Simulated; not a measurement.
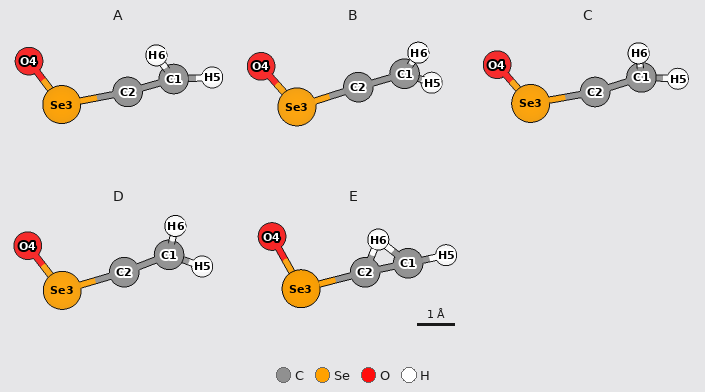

5 geometries from one relaxation of C₂H₂OSe, in shuffled order. The picture is a ball-and-stick view, seen at a tilt.



All numbers below come from RKS PBE-D4/def2-SVP. (force threshold 0.03 eV/Å; at most 250 steps)

Order the frames from highest to lowest energy.

Answer. E, A, C, D, B. They are steps 0, 3, 5, 7, 16, at +79.2 kcal/mol, +34.2 kcal/mol, +12.3 kcal/mol, +2.73 kcal/mol relative to the last. The atom that moves furthest after the best rigid fit is H6 (1.25 Å). By element the largest moves are H 1.25 Å, O 0.49 Å, C 0.37 Å, Se 0.27 Å. Near-neighbour distances that change, for instance: C2–H6 1.060 → 2.121 Å, Se3–O4 1.795 → 1.662 Å, C1–C2 1.206 → 1.318 Å, C1–H6 1.181 → 1.107 Å. Bonds break, among them: C2–H6 (1.06 → 2.12 Å). Bond angles that change, for instance: C2–C1–H6 52.7° → 121.8°, C2–C1–H5 179.5° → 121.8°, C2–Se3–O4 100.3° → 112.3°. Over 15 accepted moves (16 points after the start) the energy falls by 79.2 kcal/mol. The largest force component goes from 7.3 to 0.022 eV/Å. The line search rejected the trial step at point 10 of the run, counted from 0. Cost: 14 s on 2 threads of Intel Xeon 6975P-C, on a shared host.
